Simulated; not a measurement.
# Electron bands of GaS

A single layer of GaS with a hexagonal cell, 4.6 Å from its lowest to its highest nuclei, with a = 3.538 Å in the plane. These bands were computed with PBEsol (a plane-wave cutoff of 420 eV and 6 × 6 × 1 k-points). Dots are the computed points. Zero is the top of the valence band.

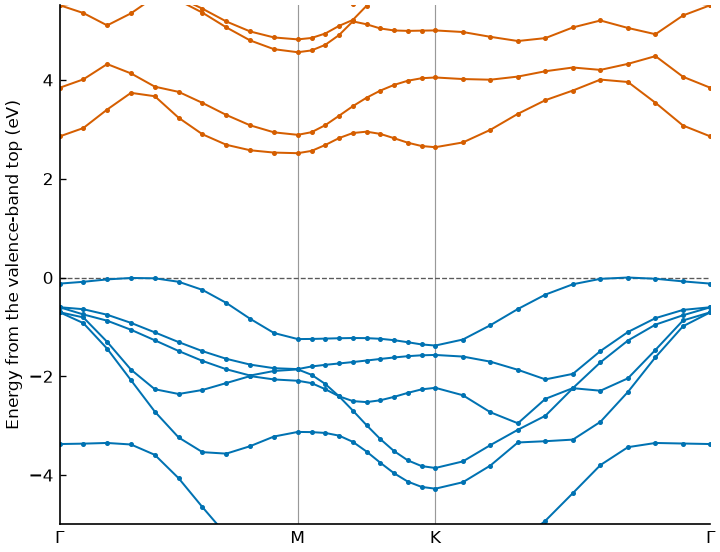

Along this path the valence-band top lies between Γ and K (about 30 % of the way from Γ) and the conduction-band bottom at M. The gap between them is 2.52 eV and indirect; the smallest vertical gap is 2.98 eV, at Γ. Another maximum, between Γ and M (about 30 % of the way from Γ), lies only 9 meV lower. PBEsol as a rule gives too small a gap, so the measured one is probably larger.

The run (SCF and bands, PBEsol, GaS, 4 atoms, k-mesh 6×6×1, cutoff 420 eV) took 5.4 s on 4 threads of Arm Neoverse V1, shared host.
